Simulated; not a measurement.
**Run report: K8Nb8MgO24, single-point calculation**

- system: K8Nb8MgO24 (defect cell, 41 atoms in the cell)
- method: DFT, r2SCAN, PAW, plane waves

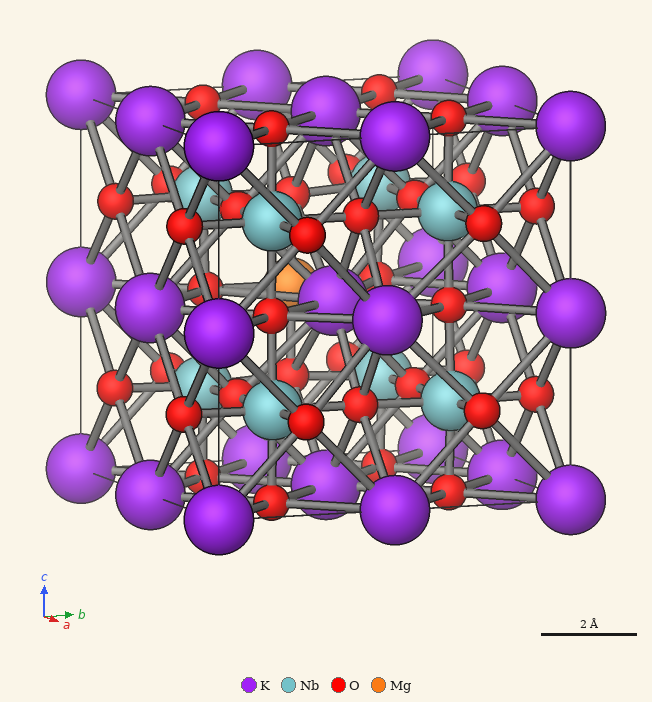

Figure 1. The structure (ball-and-stick view of the cell of the calculation, seen slightly off an axis).

## The input
```yaml
crystal:
  lattice:
    - [7.972960, 0.000000, 0.000000]
    - [0.000000, 7.972960, 0.000000]
    - [0.000000, 0.000000, 7.972960]
  atoms:
    - { symbol: K, position: [0.999665, 0.000649, 0.000652] }
    - { symbol: K, position: [0.001722, 0.000442, 0.500137] }
    - { symbol: K, position: [0.001693, 0.500218, 0.000353] }
    - { symbol: K, position: [0.946308, 0.500577, 0.500777] }
    - { symbol: K, position: [0.505223, 0.999804, 0.999794] }
    - { symbol: K, position: [0.502991, 0.999702, 0.499516] }
    - { symbol: K, position: [0.502974, 0.499611, 0.999595] }
    - { symbol: K, position: [0.554067, 0.499653, 0.499670] }
    - { symbol: Nb, position: [0.257130, 0.243843, 0.243760] }
    - { symbol: Nb, position: [0.258618, 0.243832, 0.756185] }
    - { symbol: Nb, position: [0.258642, 0.756295, 0.243850] }
    - { symbol: Nb, position: [0.241401, 0.756347, 0.756391] }
    - { symbol: Nb, position: [0.757184, 0.248578, 0.248612] }
    - { symbol: Nb, position: [0.758413, 0.246128, 0.754035] }
    - { symbol: Nb, position: [0.758453, 0.753987, 0.246045] }
    - { symbol: Nb, position: [0.741532, 0.751783, 0.751682] }
    - { symbol: O, position: [0.247264, 0.249966, 0.999716] }
    - { symbol: O, position: [0.247185, 0.257182, 0.499939] }
    - { symbol: O, position: [0.250473, 0.750365, 0.000750] }
    - { symbol: O, position: [0.250910, 0.742136, 0.501007] }
    - { symbol: O, position: [0.748411, 0.248716, 0.999811] }
    - { symbol: O, position: [0.748684, 0.247748, 0.499697] }
    - { symbol: O, position: [0.750377, 0.752031, 0.001086] }
    - { symbol: O, position: [0.750181, 0.752613, 0.501511] }
    - { symbol: O, position: [0.998242, 0.249153, 0.249176] }
    - { symbol: O, position: [0.999498, 0.252489, 0.748941] }
    - { symbol: O, position: [0.999546, 0.748998, 0.252446] }
    - { symbol: O, position: [0.000495, 0.753142, 0.753197] }
    - { symbol: O, position: [0.497349, 0.248837, 0.248809] }
    - { symbol: O, position: [0.498885, 0.251602, 0.749260] }
    - { symbol: O, position: [0.498893, 0.749216, 0.251693] }
    - { symbol: O, position: [0.499749, 0.752799, 0.752773] }
    - { symbol: O, position: [0.247254, 0.999778, 0.249944] }
    - { symbol: O, position: [0.250394, 0.000732, 0.750312] }
    - { symbol: O, position: [0.247143, 0.499929, 0.257014] }
    - { symbol: O, position: [0.250897, 0.501011, 0.742026] }
    - { symbol: O, position: [0.748375, 0.999799, 0.248728] }
    - { symbol: O, position: [0.750367, 0.001084, 0.752038] }
    - { symbol: O, position: [0.748732, 0.499699, 0.247761] }
    - { symbol: O, position: [0.750134, 0.501501, 0.752649] }
    - { symbol: Mg, position: [0.249312, 0.499701, 0.499544] }
  symmetry: { detect: false }
kpoints:
  mp_grid: { grid: [1, 1, 1], shift: [0.25, 0.25, 0.25] }
hamiltonian:
  xc: r2scan
scf:
  occupations: { method: fermi_dirac, width: 0.01 }
output:
  forces: true
  eigenvalues: true
  populations: true
  eigenstates: { kpoints: [[0.25, 0.25, 0.25]], e_range: [-6.0, 6.0], localisation: true }
```

Hardware: 8 threads of AMD EPYC, 14 GiB of memory available, shared host.

Launched with:
```bash
dft run in.yaml --threads 8 --pin off --max-ram 13300MiB --runs-dir r --events-out ev --progress --plain
```

## The program's output
```
Pseudopotentials: kind: paw
Functional definition: r2SCAN
  parameter k0 = 0.174
  parameter k1 = 0.065
  parameter a1 = 4.9479
  exchange = r2scan_x(k0 = k0, k1 = k1, a1 = a1)
  correlation = r2scan_c
Crystal: 41 atoms, lattice volume = 506.826 Å³
Basis set: ecut = 500 eV, 12965 PW (Γ), exchange–correlation on 240×240×240 points (64 copies of the dense FFT grid, shifted against one another)
Bands: 206, of which v1, the nominal top of the filled ones, is band 165 counted from 1 (164 counted from 0)
Symmetry: 1 space group operations
k-points: 1
Non-local potential: K, projectors of the file, l = 0: 3, l = 1: 2, l = 2: 2
Non-local potential: Nb, projectors of the file, l = 0: 3, l = 1: 2, l = 2: 2, l = 3: 1
Non-local potential: O, projectors of the file, l = 0: 2, l = 1: 2, l = 2: 1
Non-local potential: Mg, projectors of the file, l = 0: 3, l = 1: 2, l = 2: 1
PAW form: soft (Blöchl's): semilocal exchange-correlation on the pseudo side does not see the compensation charge
PAW frozen core: K, regenerated for the run's functional (the file was generated under x = pbe(κ = 0.804, μ = 0.2195149727645171), c = pbe(β = 0.06672455060314922))
PAW frozen core: Nb, regenerated for the run's functional (the file was generated under x = pbe(κ = 0.804, μ = 0.2195149727645171), c = pbe(β = 0.06672455060314922))
PAW frozen core: O, regenerated for the run's functional (the file was generated under x = pbe(κ = 0.804, μ = 0.2195149727645171), c = pbe(β = 0.06672455060314922))
PAW frozen core: Mg, regenerated for the run's functional (the file was generated under x = pbe(κ = 0.804, μ = 0.2195149727645171), c = pbe(β = 0.06672455060314922))
PAW one-centre angular grid: K, 302 points (default); XC on 160 Gauss nodes
PAW one-centre angular grid: Nb, 590 points (default); XC on 160 Gauss nodes
PAW one-centre angular grid: O, 302 points (default); XC on 160 Gauss nodes
PAW one-centre angular grid: Mg, 302 points (default); XC on 224 Gauss nodes
Initial density: superposition of atomic densities (neutral atoms: chi_scale 0, normalization atom), corrected by the library's trained network
Initial wavefunctions: pseudopotential atomic-orbital guess
Functional: x = r2scan, c = r2scan; τ floored in thin density (d = 2e-4 eV/Å³)
SCF iter   1: F=—  HF=-64467.839768 eV  |F-HF|=—  |Δ(HF+E_count)|=         —  Δρ=1.71e-2  dr2=2.71e0  dr2_τ=2.19e0  ethr=1.77e-3  ⟨swp⟩=6.0  Hψ=811  notcnv=0  defer=6
preconditioner: auto → Resta (q_TF=auto, 2.540 Å⁻¹)  ε∞=4.6  [insulator: Δε(μ)=0.282 eV  Ē_g=13.616 eV  σ=0.010 eV  W_gap=1.00  n_scr=146 (ndim 8)  ℏωp=25.7 eV  f_vac=0.016  D(μ)=0.00/eV (n_scr^D=0)  ε∞_Penn≈4.6]
SCF iter   2: F=—  HF=-64468.439184 eV  |F-HF|=—  |Δ(HF+E_count)|=   5.99e-1  Δρ=2.00e-2  dr2=6.54e0  dr2_τ=3.94e-1  ethr=8.22e-4  ⟨swp⟩=3.0  Hψ=402  notcnv=0  defer=29  recentre
SCF iter   3: F=—  HF=-64468.243501 eV  |F-HF|=—  |Δ(HF+E_count)|=   1.96e-1  Δρ=1.17e-2  dr2=1.58e0  dr2_τ=3.91e-2  ethr=8.22e-4  ⟨swp⟩=3.0  Hψ=500  notcnv=0  defer=27
SCF iter   4: F=—  HF=-64468.096473 eV  |F-HF|=—  |Δ(HF+E_count)|=   1.47e-1  Δρ=3.98e-3  dr2=4.73e-2  dr2_τ=3.46e-3  ethr=4.80e-4  ⟨swp⟩=4.0  Hψ=444  notcnv=0  defer=24
SCF iter   5: F=—  HF=-64468.094895 eV  |F-HF|=—  |Δ(HF+E_count)|=   1.58e-3  Δρ=2.06e-3  dr2=4.66e-2  dr2_τ=2.16e-3  ethr=1.43e-5  ⟨swp⟩=2.0  Hψ=272  notcnv=0  defer=24
SCF iter   6: F=—  HF=-64468.094683 eV  |F-HF|=—  |Δ(HF+E_count)|=   2.13e-4  Δρ=7.80e-4  dr2=3.51e-3  dr2_τ=5.62e-4  ethr=1.41e-5  ⟨swp⟩=2.0  Hψ=198  notcnv=0  defer=24
SCF iter   7: F=—  HF=-64468.094639 eV  |F-HF|=—  |Δ(HF+E_count)|=   4.34e-5  Δρ=4.33e-4  dr2=1.84e-3  dr2_τ=4.93e-5  ethr=1.06e-6  ⟨swp⟩=2.0  Hψ=330  notcnv=0  defer=24
SCF iter   8: F=—  HF=-64468.094693 eV  |F-HF|=—  |Δ(HF+E_count)|=   5.37e-5  Δρ=2.92e-4  dr2=1.32e-3  dr2_τ=5.75e-5  ethr=5.59e-7  ⟨swp⟩=1.0  Hψ=182  notcnv=0  defer=24
SCF iter   9: F=—  HF=-64468.094663 eV  |F-HF|=—  |Δ(HF+E_count)|=   2.96e-5  Δρ=1.70e-4  dr2=4.47e-4  dr2_τ=2.69e-6  ethr=4.01e-7  ⟨swp⟩=1.0  Hψ=182  notcnv=0  defer=24
SCF iter  10: F=—  HF=-64468.094701 eV  |F-HF|=—  |Δ(HF+E_count)|=   3.78e-5  Δρ=2.93e-5  dr2=1.08e-5  dr2_τ=2.11e-6  ethr=1.36e-7  ⟨swp⟩=1.0  Hψ=182  notcnv=0  defer=24
SCF iter  11: F=—  HF=-64468.094102 eV  |F-HF|=—  |Δ(HF+E_count)|=   5.99e-4  Δρ=8.05e-6  dr2=5.00e-7  dr2_τ=4.83e-8  ethr=3.27e-9  ⟨swp⟩=2.0  Hψ=217  notcnv=0  defer=24
SCF iter  12: F=—  HF=-64468.094102 eV  |F-HF|=—  |Δ(HF+E_count)|=   7.16e-8  Δρ=4.01e-6  dr2=1.18e-7  dr2_τ=1.08e-8  ethr=1.52e-10  ⟨swp⟩=2.0  Hψ=323  notcnv=0  defer=24
SCF iter  13: F=-64468.094102 eV  HF=-64468.094102 eV  |F-HF|=9.90e-9  |Δ(HF+E_count)|=   1.06e-9  Δρ=1.69e-6  dr2=2.16e-8  dr2_τ=2.29e-9  ethr=3.03e-11  ⟨swp⟩=11.0  Hψ=897  notcnv=0
SCF 1 converged in 13 iterations: F = -64468.094102 eV  dr2 = 2.16e-8
  greatest PAW one-centre occupation: 1.001 electrons in one spin orbital (limit 2), on the Nb atom at site 15 (counted from 0), in its partial waves of l = 0
```

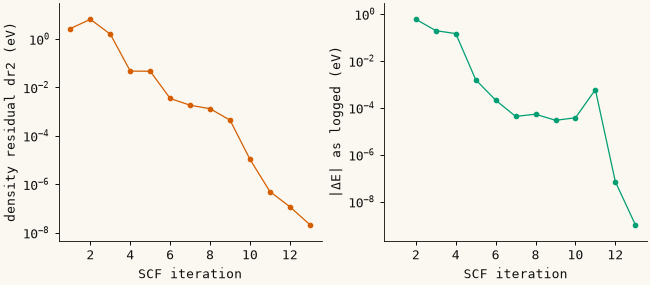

Figure 2. Convergence of the self-consistent field: density residual dr2 and size of the energy change against the SCF iteration. The residual comes down, with one marked jump up, by a factor of about 2.5, at step 2.

```
NSCF: frozen V_eff on 1 k-points
SCF converged after 13 iterations
Free energy (F): -64468.094102 eV
Harris-Foulkes:  -64468.094102 eV  (|F-HF|=9.90e-9)
Internal energy: -64468.092986 eV  (E = F + TS)
E sigma→0 (E₀):  -64468.093544 eV
Entropy (-TS):   -0.001117 eV (-0.027 meV/atom)
Fermi energy:    11.565907 eV
--- Per-component energies (eV) ---
  E_band       = -2182.355109
  E_kinetic    = 9538.634551
  E_local      = -20357.145642  (includes V_loc(G=0)·N_el)
  E_nonlocal   = 2245.778370
  E_hartree    = 6996.081642
  E_xc         = -4247.321816
  E_vxc        = -5995.718171  (∫ρ·V_xc dr)
  E_paw        = -35147.373319  (= ΣΔE_a)
  E_vpaw       = -1977.035681  (= ΣTr[D̂ρ^β])
  E_aug_tail   = 0.024685  (compensation charges beyond the density's cutoff)
  E_vtau       = 370.944458  (kinetic-family band-sum trace: ∫τ·v_τ [+ j·A + Jᵃ·Aᵃ] dr)
  E_ewald      = -23492.869741
  E_core_change = -3.901716  (= ΣΔE_core)
  E_smearing   = -0.001117  (= −TS)
  E_closure    = -0.000000  (closes the sum)
  Σ components = -64468.094102   (vs F -64468.094102, Δ=0.00e0)
--- Forces (eV/Å), atoms counted from 1 ---
  atom   1  K      0.00738233     0.00291228     0.00148898
  atom   2  K      0.00533145     0.00033125     0.00520065
  atom   3  K      0.00624278     0.00229577     0.00339792
  atom   4  K      0.19203657     0.00837958     0.00223628
  atom   5  K     -0.02511660     0.00183664     0.00133573
  atom   6  K     -0.02417814     0.00616121     0.00782167
  atom   7  K     -0.02376148     0.00501299     0.00956562
  atom   8  K     -0.19907656    -0.00562826    -0.00647994
  atom   9  Nb     0.02855320    -0.08285120    -0.08559681
  atom  10  Nb     0.02160463    -0.06399832     0.06777087
  atom  11  Nb     0.02094220     0.06178828    -0.06480723
  atom  12  Nb    -0.04948765     0.09678895     0.08902911
  atom  13  Nb     0.03404129    -0.02580958    -0.02750093
  atom  14  Nb     0.02585385    -0.03710895     0.04439331
  atom  15  Nb     0.02619232     0.04212335    -0.03319000
  atom  16  Nb    -0.03314116     0.03173426     0.03240060
  atom  17  O     -0.00069449     0.01565949    -0.00269839
  atom  18  O     -0.00143905     0.16965680    -0.02173430
  atom  19  O      0.01168545     0.00581405    -0.01482223
  atom  20  O     -0.00280277    -0.12758116    -0.01400352
  atom  21  O      0.00626442     0.00978895    -0.01165867
  atom  22  O      0.00093657    -0.01563237    -0.01318210
  atom  23  O     -0.00020335    -0.00102802     0.00883117
  atom  24  O      0.00095688     0.03137390     0.00911832
  atom  25  O     -0.06586321     0.00538793     0.00534118
  atom  26  O     -0.05966229    -0.00336119    -0.01280432
  atom  27  O     -0.06345852    -0.01409031    -0.00174739
  atom  28  O      0.01985715    -0.02993909    -0.03070403
  atom  29  O      0.02022212     0.00931712     0.00929226
  atom  30  O      0.00918577    -0.00763864    -0.02629437
  atom  31  O      0.01087006    -0.02464505    -0.01033478
  atom  32  O      0.08657195    -0.02425855    -0.02366526
  atom  33  O      0.00143702    -0.00259662     0.01641692
  atom  34  O      0.01247233    -0.01044348     0.00653432
  atom  35  O     -0.00092990    -0.01167801     0.17648974
  atom  36  O     -0.00129536    -0.01324730    -0.12507092
  atom  37  O      0.00722504    -0.01194941     0.00934767
  atom  38  O      0.00082108     0.00886575    -0.00188632
  atom  39  O      0.00107303    -0.01322135    -0.01546912
  atom  40  O     -0.00072826     0.00850674     0.03026047
  atom  41  Mg    -0.00583696     0.00280022     0.00715180
  max |Σ_I F_I| component: 2.26e-4 eV/Å
--- Band table (eV) ---
  k-point 0: bands = ["-67.9459", "-47.5951", "-47.5855", "-47.5853", "-47.5789", "-47.4287", "-47.4066", "-47.4034", "-47.4024", "-33.2855", "-32.9813", "-32.9765", "-23.1275", "-23.1147", "-23.1140", "-23.1115", "-23.0897", "-23.0841", "-23.0591", "-23.0550", "-22.9900", "-22.9703", "-22.9649", "-22.9648", "-22.9607", "-22.9582", "-22.9531", "-22.9390", "-22.9335", "-22.9327", "-22.9023", "-22.8956", "-22.8214", "-22.8164", "-22.7733", "-22.7634", "-20.8162", "-20.7222", "-19.8161", "-19.8027",
      "-19.7392", "-19.7366", "-19.7252", "-19.7246", "-9.7487", "-9.5207", "-9.5122", "-9.3602", "-9.3098", "-9.2540", "-9.2515", "-9.1321", "-9.0340", "-9.0128", "-9.0062", "-8.9820", "-8.6908", "-8.6388", "-8.6028", "-8.5941", "-8.3718", "-8.3337", "-8.3304", "-8.3071", "-8.2996", "-8.2899", "-8.2831", "-8.2647", "-4.1244", "-3.7101", "-3.4746", "-3.4681", "-3.3827", "-3.3679", "-2.7424", "-2.7121", "-2.6516", "-2.6309", "-2.6240", "-2.6058",
      "-2.5950", "-2.5710", "-2.5630", "-2.5546", "-2.5414", "-2.5198", "-2.5127", "-2.5076", "-2.4996", "-2.4992", "-2.4775", "-2.4538", "3.5016", "3.5108", "3.5983", "3.6282", "3.6976", "3.7787", "3.8443", "3.8714", "3.9667", "4.1008", "4.1499", "4.1697", "4.3598", "4.4723", "4.4822", "4.6807", "4.8278", "4.8304", "4.9259", "5.0032", "5.2818", "5.4172", "5.4712", "5.4718", "5.5476", "5.5609", "5.5885", "5.6774",
      "5.7067", "5.7357", "5.7524", "5.8722", "5.9730", "5.9757", "6.0567", "6.0652", "6.1204", "6.1413", "6.1856", "6.3909", "6.5616", "6.5699", "6.6102", "6.6658", "6.7430", "6.7588", "6.9172", "6.9807", "6.9895", "7.1215", "7.1739", "7.2564", "7.3141", "7.3210", "7.3644", "7.3805", "7.4070", "7.4347", "7.4719", "7.5284", "7.5421", "7.5490", "7.5686", "7.5938", "7.6008", "7.6267", "7.8038", "8.2490",
      "8.3014", "8.3075", "8.3133", "8.3653", "11.5115", "11.6203", "11.6861", "11.7402", "11.7693", "11.8029", "13.0827", "13.1013", "13.1956", "13.1990", "13.2239", "13.2425", "13.2668", "13.2981", "13.3031", "13.3265", "13.3323", "13.3981", "14.0458", "14.1128", "14.1795", "14.1818", "14.2283", "14.2653", "15.7634", "15.8065", "15.8479", "15.8552", "15.9233", "16.0494", "16.7293", "16.7646", "16.8186", "16.9475", "17.4328", "17.6297",
      "17.6414", "17.7560", "17.8540", "17.9760", "18.2741", "18.2820"]
--- Löwdin populations: 41 sites ---
  site symbol       q [e]
     0      K      8.1814
     1      K      8.1848
     2      K      8.1848
     3      K      8.1657
     4      K      8.1808
     5      K      8.1848
     6      K      8.1848
     7      K      8.1660
     8     Nb     11.5365
     9     Nb     11.5383
    10     Nb     11.5386
    11     Nb     11.5303
    12     Nb     11.4665
    13     Nb     11.4661
    14     Nb     11.4660
    15     Nb     11.4636
    16      O      6.6947
    17      O      6.9073
    18      O      6.6920
    19      O      6.9085
    20      O      6.7272
    21      O      6.7976
    22      O      6.7245
    23      O      6.7980
    24      O      6.7397
    25      O      6.7416
    26      O      6.7415
    27      O      6.7393
    28      O      6.7398
    29      O      6.7396
    30      O      6.7397
    31      O      6.7415
    32      O      6.6946
    33      O      6.6920
    34      O      6.9073
    35      O      6.9085
    36      O      6.7273
    37      O      6.7244
    38      O      6.7975
    39      O      6.7982
    40     Mg      8.3519
  spilling = 0.005415 (of n_electrons = 330.000000)
```

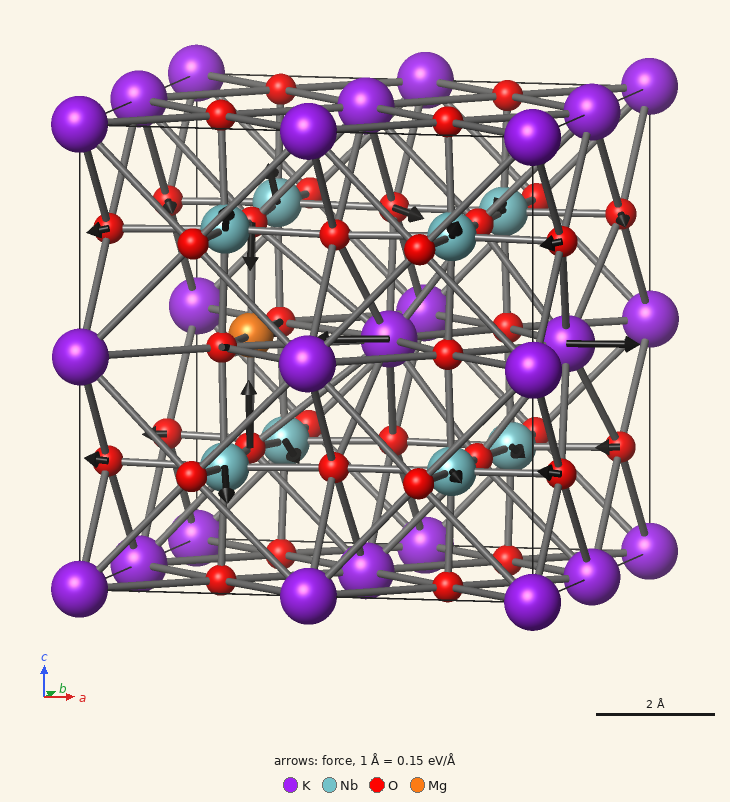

Figure 3. Forces on the atoms as black arrows (ball-and-stick view of the cell of the calculation, seen slightly off an axis); the smallest are left out. The largest act on K8 (0.20 eV/Å); K4 (0.19 eV/Å); O35 (0.18 eV/Å); O18 (0.17 eV/Å), among others. Atoms are counted from 1 in the order of the input and aren't labelled in the picture. 

## Results in brief

| quantity | value |
| --- | --- |
| outcome | converged |
| electrons treated | 330 |
| free energy | −64468.0941 eV |
| Fermi energy | 11.566 eV |
| largest force (length of the vector) | 0.199 eV/Å |
| wall time | 15 s (CPU time 1.8 min) |
| peak memory | 1.8 GiB |

## Remarks

The k-point mesh is coarse for a cell of this size, so the results may not be converged.
